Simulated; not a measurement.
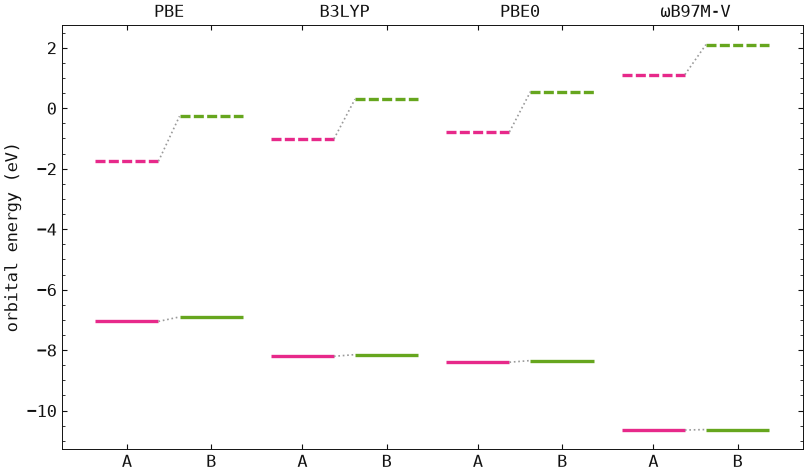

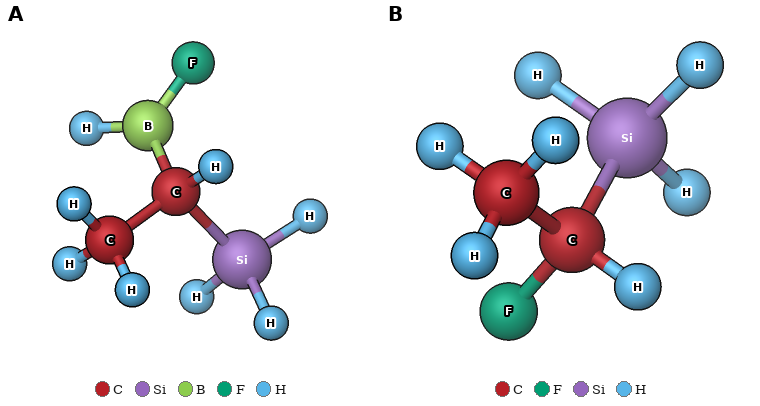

One change: A, C₂H₈BFSi (SMILES C[C@@H]([SiH3])BF), becomes B, C₂H₇FSi (SMILES C[C@@H](F)[SiH3]). BHF (bound through B) on C is replaced by F. HOMO (solid) and LUMO (dashed) computed in def2-TZVPP at PBE0-D4/def2-TZVP geometries, both minima by their frequencies, gas phase. Empty levels above zero depend strongly on the basis.

What does the change do to HOMO and LUMO?

Answer. PBE: the HOMO rises by 0.15 eV, the LUMO rises by 1.49 eV, and the separation goes from 5.30 to 6.64 eV. B3LYP: the HOMO rises by 0.05 eV, the LUMO rises by 1.32 eV, and the separation goes from 7.19 to 8.45 eV. PBE0: the HOMO rises by 0.06 eV, the LUMO rises by 1.33 eV, and the separation goes from 7.61 to 8.89 eV. ωB97M-V: the HOMO rises by 0.02 eV, the LUMO rises by 0.99 eV, and the separation goes from 11.75 to 12.73 eV.

Do the functionals agree on the effect?

Answer. They agree on the direction for both levels; the HOMO shift lies between 0.02 and 0.15 eV and the LUMO shift between 0.99 and 1.49 eV, while the separations themselves differ by up to 6.5 eV between functionals.

Known limits of this run: one conformer of each flexible molecule.
